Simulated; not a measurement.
## Single-point calculation, with input and output: C2H6B

- system: C2H6B, multiplicity 2, SMILES [CH2]BC
- method: HF/def2-TZVP, UHF

The geometry was optimised with PBE0/def2-SVP.

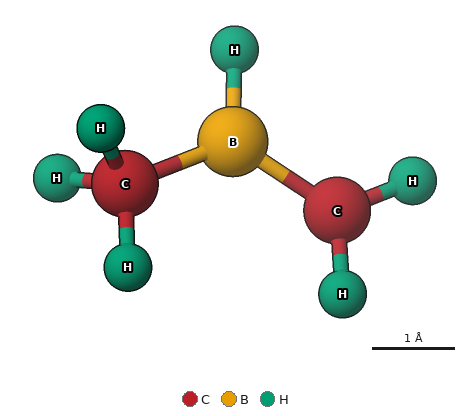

*The structure as given in the input (ball-and-stick view, seen at a tilt).*

Bond lengths as drawn: B–C 1.54 to 1.57 Å, B–H 1.22 Å and C–H 1.10 to 1.11 Å.

Input
```yaml
crystal:
  periodic: [false, false, false]
  atoms:
    - symbol: C
      position_ang: [-0.846094, 0.747518, -1.029791]
    - symbol: B
      position_ang: [0.191088, 0.537416, 0.087407]
    - symbol: C
      position_ang: [0.527661, -0.867028, 0.695327]
    - symbol: H
      position_ang: [-1.419313, -0.077483, -1.472403]
    - symbol: H
      position_ang: [-1.079731, 1.730635, -1.455042]
    - symbol: H
      position_ang: [0.776242, 1.513013, 0.515988]
    - symbol: H
      position_ang: [-0.034294, -1.712846, 0.271793]
    - symbol: H
      position_ang: [1.608139, -1.070229, 0.581427]
    - symbol: H
      position_ang: [0.364803, -0.847594, 1.788294]
basis:
  gaussian:
    orbitals: def2-TZVP
hamiltonian:
  xc: hf
magnetization:
  spin_polarized: true
  initial_magnetization: 1
```

Machine: 1 thread of Arm Neoverse V1, 24 GiB of memory available, shared host.

Launch command:
```bash
dft run job.yaml --threads 1 --pin off --max-ram 3480MiB --events-out events.jsonl --progress --plain --runs-dir runs
```

The program's output
```
Functional definition: HF
  name "HF"
  exchange = exact_x
  correlation = 0
955 factors; their error is unknown
mean field evaluation 1: about -2825.0132 eV, gradient 2.1e1 eV
mean field evaluation 2: about -2827.2310 eV, gradient 7.3e0 eV
mean field evaluation 4: about -2827.5788 eV, gradient 4.8e-1 eV
mean field evaluation 8: about -2827.5833 eV, gradient 1.2e-1 eV
mean field -2827.60811919 eV, -103.9126817584 hartree, gradient 2.3e-5 eV, S^2 0.758420; 0 other end points of the search recorded, 0 dependent functions left out
reference -2827.60811919 eV, -103.9126817584 hartree; 12, 11 occupied and 117, 118 virtual orbitals, 955 factors
Total energy: -2827.60811919 eV, -103.9126817584 hartree
```

Summary

```json
{"quantity": "outcome", "value": "converged"}
{"quantity": "total energy", "value": "−103.912682 hartree"}
{"quantity": "basis functions", "value": "129"}
{"quantity": "⟨S²⟩", "value": "0.758"}
{"quantity": "SCF solution under orbital rotations", "value": "stable"}
{"quantity": "wall time", "value": "1.6 s"}
{"quantity": "peak memory", "value": "0.2 GiB"}
```
